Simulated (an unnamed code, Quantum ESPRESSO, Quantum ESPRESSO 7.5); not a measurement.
**C chain with one bond drawn out by 1.0 Å: ballistic transmission**

Aim: the zero-bias transmission with pwcond for this junction: C chain with one bond drawn out by 1.0 Å.

Program: Quantum ESPRESSO 7.5. Level of theory: plane-wave DFT, PBE, GBRV ultrasoft pseudopotentials (cross-check by the unnamed code with PAW datasets). Results are calculated unless marked as measured.

## (1) Set-up

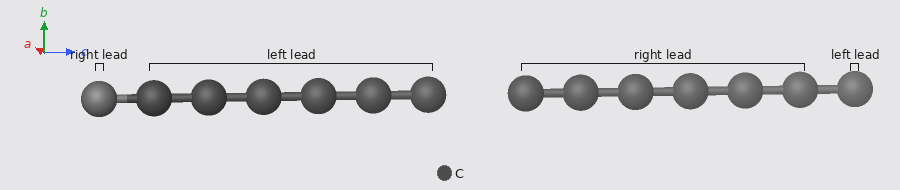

Start, viewed from the side, with the c axis across the page; carbon dark grey. Some periodic images of atoms are drawn too.

The cell holds 12 atoms: 12 C. Its edges and angles: a = 7.500 Å, b = 7.500 Å, c = 16.360 Å, α = 90.0°, β = 90.0°, γ = 90.0°. Regions: left lead, 6 atoms (6 C); right lead, 6 atoms (6 C). Vacuum lies along a and b. The structure is stacked along c, and the current runs across the ab planes.

## (2) Ground state

One periodic cell holds a stretch of lead, the junction and more lead; the atoms stay as built.

Contents of scf.in:

```
&control
  prefix = 'scf'
  outdir = './out'
  pseudo_dir = './pseudo'
  calculation = 'scf'
  tprnfor = .true.
/
&system
  ibrav = 0
  nat = 12
  ntyp = 1
  ecutwfc = 34
  ecutrho = 170
  occupations = 'smearing'
  smearing = 'mv'
  degauss = 0.01
/
&electrons
  conv_thr = 1e-07
  mixing_beta = 0.25
  electron_maxstep = 120
  mixing_mode = 'local-TF'
/
ATOMIC_SPECIES
  C   12.0110  c_pbe_v1.2.uspp.F.UPF
CELL_PARAMETERS angstrom
  7.50000000000000 0.00000000000000 0.00000000000000
  0.00000000000000 7.50000000000000 0.00000000000000
  0.00000000000000 0.00000000000000 16.36000000000000
ATOMIC_POSITIONS crystal
  C   0.500000000000 0.500000000000 0.000000000000
  C   0.500000000000 0.500000000000 0.078239608802
  C   0.500000000000 0.500000000000 0.156479217604
  C   0.500000000000 0.500000000000 0.234718826406
  C   0.500000000000 0.500000000000 0.312958435208
  C   0.500000000000 0.500000000000 0.391198044010
  C   0.500000000000 0.500000000000 0.530562347188
  C   0.500000000000 0.500000000000 0.608801955990
  C   0.500000000000 0.500000000000 0.687041564792
  C   0.500000000000 0.500000000000 0.765281173594
  C   0.500000000000 0.500000000000 0.843520782396
  C   0.500000000000 0.500000000000 0.921760391198
K_POINTS automatic
  1 1 3 0 0 0
```

Started as:

```console
$ OMP_NUM_THREADS=1 mpirun -n 2 pw.x -nk 1 -in scf.in > scf.out
```

What it wrote:

```text
Program PWSCF v.7.5 starts
[citation notice left out]

     Parallel version (MPI & OpenMP), running on       2 processor cores
     Number of MPI processes:                 2
     Threads/MPI process:                     1

     MPI processes distributed on     1 nodes
[...]
Current dimensions of program PWSCF are:
     Max number of different atomic species (ntypx) = 10
     Max number of k-points (npk) =  40000
     Max angular momentum in pseudopotentials (lmaxx) =  4
     Message from routine setup:
     using ibrav=0 with symmetry is DISCOURAGED, use correct ibrav instead

     R & G space division:  proc/nbgrp/npool/nimage =       2
     Subspace diagonalization in iterative solution of the eigenvalue problem:
     a serial algorithm will be used

     Parallelization info
     --------------------
     sticks:   dense  smooth     PW     G-vecs:    dense   smooth      PW
     Min        1354    1088    276               116160    83142   10750
     Max        1355    1089    277               116173    83149   10757
     Sum        2709    2177    553               232333   166291   21507

     Using Slab Decomposition

     bravais-lattice index     =            0
     lattice parameter (alat)  =      14.1729  a.u.
     unit-cell volume          =    6210.1548 (a.u.)^3
     number of atoms/cell      =           12
     number of atomic types    =            1
     number of electrons       =        48.00
     number of Kohn-Sham states=           29
     kinetic-energy cutoff     =      34.0000  Ry
     charge density cutoff     =     170.0000  Ry
     scf convergence threshold =      1.0E-07
     mixing beta               =       0.2500
     number of iterations used =            8  local-TF  mixing
     Exchange-correlation= SLA  PW   PBE  PBE
                           (   1   4   3   4   0   0   0)

     celldm(1)=  14.172946  celldm(2)=   0.000000  celldm(3)=   0.000000
     celldm(4)=   0.000000  celldm(5)=   0.000000  celldm(6)=   0.000000

     crystal axes: (cart. coord. in units of alat)
               a(1) = (   1.000000   0.000000   0.000000 )
               a(2) = (   0.000000   1.000000   0.000000 )
               a(3) = (   0.000000   0.000000   2.181333 )

     reciprocal axes: (cart. coord. in units 2 pi/alat)
               b(1) = (  1.000000  0.000000  0.000000 )
               b(2) = (  0.000000  1.000000  0.000000 )
               b(3) = (  0.000000  0.000000  0.458435 )

     PseudoPot. # 1 for C  read from file:
     ./pseudo/c_pbe_v1.2.uspp.F.UPF
     Pseudo is Ultrasoft + core correction, Zval =  4.0
     Generated by new atomic code, or converted to UPF format
     Using radial grid of  721 points,  4 beta functions with:
                l(1) =   0
                l(2) =   0
                l(3) =   1
                l(4) =   1
     Q(r) pseudized with  8 coefficients,  rinner =    1.100   1.100   1.100

     atomic species   valence    mass     pseudopotential
     C                 4.00    12.01100     C ( 1.00)

      8 Sym. Ops. (no inversion) found

   Cartesian axes

     site n.     atom                  positions (alat units)
         1        C      tau(   1) = (   0.5000000   0.5000000   0.0000000  )
         2        C      tau(   2) = (   0.5000000   0.5000000   0.1706667  )
         3        C      tau(   3) = (   0.5000000   0.5000000   0.3413333  )
         4        C      tau(   4) = (   0.5000000   0.5000000   0.5120000  )
         5        C      tau(   5) = (   0.5000000   0.5000000   0.6826667  )
         6        C      tau(   6) = (   0.5000000   0.5000000   0.8533333  )
         7        C      tau(   7) = (   0.5000000   0.5000000   1.1573333  )
         8        C      tau(   8) = (   0.5000000   0.5000000   1.3280000  )
         9        C      tau(   9) = (   0.5000000   0.5000000   1.4986667  )
        10        C      tau(  10) = (   0.5000000   0.5000000   1.6693333  )
        11        C      tau(  11) = (   0.5000000   0.5000000   1.8400000  )
        12        C      tau(  12) = (   0.5000000   0.5000000   2.0106667  )

     number of k points=     2  Marzari-Vanderbilt smearing, width (Ry)=  0.0100
                       cart. coord. in units 2pi/alat
        k(    1) = (   0.0000000   0.0000000   0.0000000), wk =   0.6666667
        k(    2) = (   0.0000000   0.0000000   0.1528117), wk =   1.3333333

     Dense  grid:   232333 G-vectors     FFT dimensions: (  60,  60, 135)

     Smooth grid:   166291 G-vectors     FFT dimensions: (  54,  54, 120)

     Estimated max dynamical RAM per process >     231.58 MB

     Estimated total dynamical RAM >     463.16 MB

     Initial potential from superposition of free atoms

     starting charge      47.9995, renormalised to      48.0000

     negative rho (up, down):  9.054E-06 0.000E+00
     Starting wfcs are   48 randomized atomic wfcs

     total cpu time spent up to now is        0.9 secs

     per-process dynamical memory:    92.3 Mb

     Self-consistent Calculation

     iteration #  1     ecut=    34.00 Ry     beta= 0.25
     Davidson diagonalization with overlap
     ethr =  1.00E-02,  avg # of iterations =  2.0

     negative rho (up, down):  1.230E-07 0.000E+00

     total cpu time spent up to now is        2.7 secs

     total energy              =    -137.01416165 Ry
     estimated scf accuracy    <       2.09130702 Ry

     iteration #  2     ecut=    34.00 Ry     beta= 0.25
[...]
total energy              =    -136.44396896 Ry
     estimated scf accuracy    <       1.33704137 Ry

     iteration #  3     ecut=    34.00 Ry     beta= 0.25
[...]
total energy              =    -136.72837329 Ry
     estimated scf accuracy    <       1.61838261 Ry

     iteration #  4     ecut=    34.00 Ry     beta= 0.25
[...]
total energy              =    -136.74921785 Ry
     estimated scf accuracy    <       1.72885655 Ry

     iteration #  5     ecut=    34.00 Ry     beta= 0.25
[...]
total energy              =    -136.51017617 Ry
     estimated scf accuracy    <       2.23958720 Ry

     iteration #  6     ecut=    34.00 Ry     beta= 0.25
[...]
total energy              =    -136.66362359 Ry
     estimated scf accuracy    <       0.43614400 Ry

     iteration #  7     ecut=    34.00 Ry     beta= 0.25
[...]
total energy              =    -136.55703196 Ry
     estimated scf accuracy    <       0.48299054 Ry

     iteration #  8     ecut=    34.00 Ry     beta= 0.25
[...]
total energy              =    -136.53760349 Ry
     estimated scf accuracy    <       0.25029535 Ry

     iteration #  9     ecut=    34.00 Ry     beta= 0.25
[...]
total energy              =    -136.54626992 Ry
     estimated scf accuracy    <       0.10609116 Ry

     iteration # 10     ecut=    34.00 Ry     beta= 0.25
[...]
total energy              =    -136.55033815 Ry
     estimated scf accuracy    <       0.01432174 Ry

     iteration # 11     ecut=    34.00 Ry     beta= 0.25
[...]
total energy              =    -136.52220185 Ry
     estimated scf accuracy    <       0.53545859 Ry

     iteration # 12     ecut=    34.00 Ry     beta= 0.25
[...]
total energy              =    -136.54577970 Ry
     estimated scf accuracy    <       0.02300476 Ry

     iteration # 13     ecut=    34.00 Ry     beta= 0.25
[...]
negative rho (up, down):  1.528E-04 0.000E+00

[...]
total energy              =    -136.54952728 Ry
     estimated scf accuracy    <       0.01025551 Ry

     iteration # 14     ecut=    34.00 Ry     beta= 0.25
[...]
negative rho (up, down):  4.073E-04 0.000E+00

[...]
total energy              =    -136.54883258 Ry
     estimated scf accuracy    <       0.10490409 Ry

[...]
iteration # 22     ecut=    34.00 Ry     beta= 0.25
[...]
negative rho (up, down):  8.620E-04 0.000E+00

[...]
total energy              =    -136.54689000 Ry
     estimated scf accuracy    <       0.00000864 Ry

     iteration # 23     ecut=    34.00 Ry     beta= 0.25
[...]
negative rho (up, down):  6.931E-04 0.000E+00

[...]
total energy              =    -136.54689157 Ry
     estimated scf accuracy    <       0.00002454 Ry

     iteration # 24     ecut=    34.00 Ry     beta= 0.25
[...]
negative rho (up, down):  5.405E-04 0.000E+00

[...]
total energy              =    -136.54688857 Ry
     estimated scf accuracy    <       0.00002438 Ry

     iteration # 25     ecut=    34.00 Ry     beta= 0.25
[...]
negative rho (up, down):  6.249E-04 0.000E+00

[...]
total energy              =    -136.54689027 Ry
     estimated scf accuracy    <       0.00000096 Ry

     iteration # 26     ecut=    34.00 Ry     beta= 0.25
[...]
negative rho (up, down):  9.185E-04 0.000E+00

[...]
total energy              =    -136.54689067 Ry
     estimated scf accuracy    <       0.00000089 Ry

     iteration # 27     ecut=    34.00 Ry     beta= 0.25
[...]
negative rho (up, down):  9.586E-04 0.000E+00

[...]
total energy              =    -136.54689064 Ry
     estimated scf accuracy    <       0.00000012 Ry

     iteration # 28     ecut=    34.00 Ry     beta= 0.25
[...]
negative rho (up, down):  9.263E-04 0.000E+00

[...]
total energy              =    -136.54689070 Ry
     estimated scf accuracy    <       0.00000017 Ry

     iteration # 29     ecut=    34.00 Ry     beta= 0.25
[...]
negative rho (up, down):  9.113E-04 0.000E+00

[...]
End of self-consistent calculation

          k = 0.0000 0.0000 0.0000 ( 20769 PWs)   bands (ev):

   -20.2429 -19.9544 -19.5308 -18.9271 -18.2367 -17.2732 -16.5924 -15.5762
   -14.7508 -13.8754 -13.3571  -9.3070  -9.2586  -9.2586  -8.7980  -8.7980
    -8.1505  -8.1505  -7.1230  -7.1230  -6.1255  -6.1255  -4.4860  -4.4860
    -4.4233  -3.3062  -3.3062  -0.9686  -0.9686

          k = 0.0000 0.0000 0.1528 ( 20818 PWs)   bands (ev):

   -20.2418 -19.9593 -19.5190 -18.9486 -18.2034 -17.3312 -16.5169 -15.6499
   -14.6866 -13.9179 -13.3422  -9.3071  -9.2546  -9.2546  -8.8166  -8.8166
    -8.1039  -8.1039  -7.2179  -7.2179  -5.9677  -5.9677  -4.7334  -4.7334
    -4.4233  -2.9907  -2.9907  -1.3683  -1.3683

     the Fermi energy is    -4.4575 ev

!    total energy              =    -136.54689076 Ry
     estimated scf accuracy    <       0.00000002 Ry
     smearing contrib. (-TS)   =      -0.00266008 Ry
     internal energy E=F+TS    =    -136.54423068 Ry

     The total energy is F=E-TS. E is the sum of the following terms:
     one-electron contribution =    -296.08695445 Ry
     hartree contribution      =     153.47662185 Ry
     xc contribution           =     -41.95095063 Ry
     ewald contribution        =      48.01705255 Ry

     convergence has been achieved in  29 iterations

     negative rho (up, down):  9.113E-04 0.000E+00

     Forces acting on atoms (cartesian axes, Ry/au):

     atom    1 type  1   force =     0.00000000    0.00000000    0.08871617
     atom    2 type  1   force =     0.00000000    0.00000000   -0.09618496
     atom    3 type  1   force =     0.00000000    0.00000000    0.11488196
     atom    4 type  1   force =     0.00000000    0.00000000   -0.15551747
     atom    5 type  1   force =     0.00000000    0.00000000    0.18925749
     atom    6 type  1   force =     0.00000000    0.00000000    0.02630927
     atom    7 type  1   force =     0.00000000    0.00000000   -0.02623161
     atom    8 type  1   force =     0.00000000    0.00000000   -0.18944563
     atom    9 type  1   force =     0.00000000    0.00000000    0.15571623
     atom   10 type  1   force =     0.00000000    0.00000000   -0.11503788
     atom   11 type  1   force =     0.00000000    0.00000000    0.09629083
     atom   12 type  1   force =     0.00000000    0.00000000   -0.08875439

     Total force =     0.426878     Total SCF correction =     0.000213

[...]
=------------------------------------------------------------------------------=
   JOB DONE.
=------------------------------------------------------------------------------=
```

The job ended after 43 s (2 MPI ranks of Arm Neoverse V2, shared host; peak memory 0.36 GiB; 87 s of CPU time).

This step gave:

- free energy: -1857.8151 eV
- Fermi energy: -4.457 eV

The program's own clock; routines nest. Time by routine:

```
  routine  wall time (s)  calls
    PWSCF          42.84      1
electrons           41.5      1
  c_bands          20.28     29
  cegterg          19.77     58
    h_psi          16.27    146
     fftw          15.73   9012
 vloc_psi          13.67    146
  mix_rho          10.53     29
     ffts           6.45   2643
 sum_band           6.26     29
 v_of_rho           2.19     30
     newd           2.18     30
   calbec           1.93    212
    s_psi           1.28    146
```

The run needed 29 iterations to bring the estimated error under 1e-07 Ry; the largest force on any atom, held or free, is 4.87 eV/Å.

(Part 1 of 4 ends here.)

[Logs are printed without paths, hosts, clocks, repeated set-up lines and the standing remarks that a program may print on its own settings, such as how far it seeks lower states.]

[Hosts, paths, dates, database ids (printed as entryN), source tags and the programs' standing remarks are cut or masked in the printed files.]

[Maps of the electrostatic potential energy from the unnamed code leave out the sawtooth potential of an applied field or a dipole correction, so their vacuum need not be flat; planar profiles and work functions include it.]
